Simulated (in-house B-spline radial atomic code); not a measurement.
Theory: scalar-relativistic (spin-free one-electron X2C) PBE0, spin-polarised, spherical fractional occupations, Fermi nucleus, basis-set limit (computed with an in-house B-spline radial code). The occupation of the 6d shell is varied from Bh³⁺ ([Rn] 5f14 6d3 7s1 (high spin)) to Bh²⁺ ([Rn] 5f14 6d4 7s1 (high spin)), with spherical fractional occupations. Wanted, and plotted below: the total energy less the straight line between the end points, and the eigenvalue of 6d↑ (the dashed line is minus the energy to take the whole electron out).

The curve is convex (below the straight line), with the largest deviation among the points computed, −1.26 eV, at 0.5. The end points differ by 28.6 eV, the energy to take the electron out. The eigenvalue, which is the slope of the energy (Janak's theorem), moves from −33.7 eV at 0 to −23.6 eV at 1; for a straight line it would stay constant, and a parabola would sag by an eighth of this change, scaled to a whole electron, 1.26 eV. Convexity is the mark of the delocalisation error, which puts fractional charges too low; for p, d and f shells the spherical spreading of the fraction adds to it. Exact exchange at spherical fractional occupations leaves self-interaction in partly filled shells, which adds to the curvature.

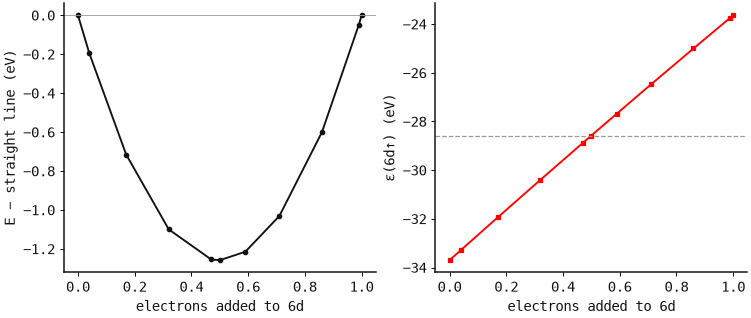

Timing: 11 timed runs behind this took 0.43 to 0.58 s of wall time each (median 0.44 s), on one thread (processor not recorded).
